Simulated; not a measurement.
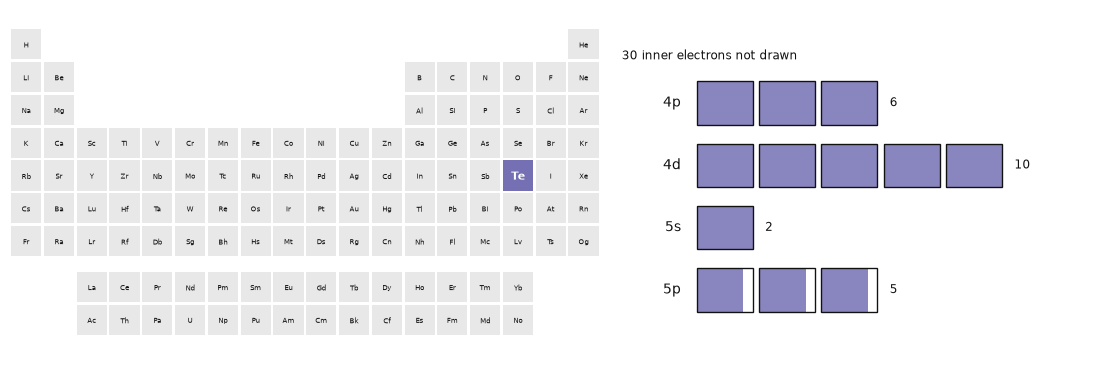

Figure 1. Left, the place of tellurium in the periodic table; right, the outer shells as the input fills them: a box for each of the 2l + 1 orbitals, shaded by the share of the shell that is filled, with the electron count at the right.

## Te⁻: atomic calculation

System: Te⁻, configuration [Kr] 4d10 5s2 5p5.
Method: scalar-relativistic Kohn-Sham, r2SCAN, spin-polarised, spherical densities, finite nucleus (a radial solver).

**Input file**
```
Z 52
configuration [Kr] 4d10 5s2 5p5
relativity scalar-relativistic
functional r2scan,r2scan
spin polarised
nucleus finite rms 4.7423 fm
c 137.035999084
```

Energies in input and log are in hartree, lengths in bohr (the nuclear radius in fm).

Hardware: 1 CPU thread, shared host.

**Output**
```
1s      1   1.0000       -1164.13310604
2s      1   1.0000        -178.91285691
2p      1   3.0000        -160.47011135
3s      1   1.0000         -35.64433845
3p      1   3.0000         -29.60849065
3d      1   5.0000         -20.49794923
4s      1   1.0000          -5.94288693
4p      1   3.0000          -4.06380734
4d      1   5.0000          -1.31784131
5s      1   1.0000          -0.34824348
5p      1   3.0000          -0.01840887
1s      2   1.0000       -1164.13165738
2s      2   1.0000        -178.91272585
2p      2   3.0000        -160.46922718
3s      2   1.0000         -35.64361047
3p      2   3.0000         -29.60749106
3d      2   5.0000         -20.49691253
4s      2   1.0000          -5.94046070
4p      2   3.0000          -4.06173152
4d      2   5.0000          -1.31433232
5s      2   1.0000          -0.31772361
Etot 3.485832544724291e+44
Ekin -6.025367392780579e+20
Encl -9.037659377444231e+22
Eh 3.485832544724292e+44
Exc -1.0044609128067467e+29
err 1.48635003016928e+32
it 105
```

**Outcome**

| quantity | value |
| --- | --- |
| outcome | not converged |
| total energy | 348583254472429083480505910328944623741829120.0000 hartree |
| kinetic energy | −602536739278057897984.0000 hartree |
| electron–nucleus energy | −90376593774442314727424.0000 hartree |
| Hartree energy | 348583254472429202322749681725451014057754624.0000 hartree |
| exchange–correlation energy | −100446091280674669550356135936.0000 hartree |
| SCF iterations | 105 |
| wall time | 1.5 s |

**What went wrong**

The run did not meet its convergence test in 105 iterations, so its last values are not results.
